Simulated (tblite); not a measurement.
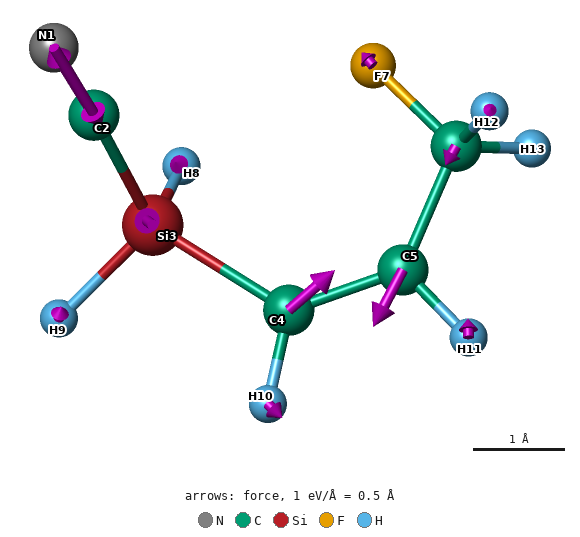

Starting geometry of C4H6FNSi with the computed forces as purple arrows. The picture is a ball-and-stick view, seen at a tilt.

These are results of GFN2-xTB geometry optimisation, gas phase (tblite), not measurements. 

Question: Is this structure relaxed? If not, where do the atoms go?

Answer: It isn't relaxed: the largest force vector, on the N atom, is 2.72 eV/Å. The final displacements have little in common with the starting forces (cosine between the two patterns 0.09). The N atom moves most after the best rigid fit: 0.62 Å. By element the largest moves are N 0.62 Å, H 0.59 Å, C 0.36 Å, F 0.30 Å, Si 0.11 Å. Near-neighbour distances that change, for instance: H–Si 1.484 → 1.458 Å, C–Si 1.866 → 1.889 Å, C–N 1.168 → 1.145 Å, C–C 1.346 → 1.326 Å. Bond angles that change, for instance: H–Si–H 105.7° → 112.5°, C–Si–C 112.4° → 106.2°, C–Si–H 109.3° → 115.3°. The energy falls by 0.180 eV in 86 geometry steps. The run took 0.78 s on 1 thread of Arm Neoverse N1 (shared host).
